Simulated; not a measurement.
# Band structure of In₂Se₃ quintuple layer monolayer in an electric field

In₂Se₃ quintuple layer monolayer, with a = 3.960 Å in the plane. Computed with PBE (a plane-wave cutoff of 420 eV and 12 × 12 × 1 k-points). The field stands at right angles to the layer. Each panel has its zero at its own valence-band top.

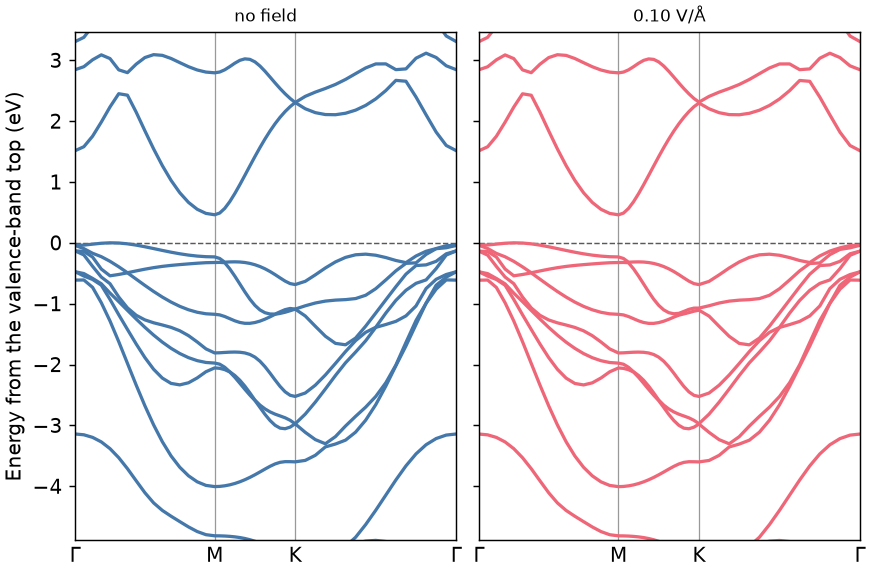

| field | gap on the path (eV) | smallest vertical gap (eV) | valence top | conduction bottom |
| --- | --- | --- | --- | --- |
| no field | 0.46 | 0.69 | between Γ and M (about 25 % of the way from Γ) | M |
| 0.10 V/Å | 0.46 | 0.69 | between Γ and M (about 25 % of the way from Γ) | M |

The gap on this path changes by less than 0.01 eV. Spin–orbit coupling is left out.

Run times and hardware (PBE-D3(BJ), In2Se3, 5 atoms, k-mesh 12×12×1, cutoff 420 eV), all on 2 threads of Arm Neoverse V2, shared host:

| run | wall time |
| --- | --- |
| SCF, bands and DOS | 29 s |
| SCF and bands | 28 s |
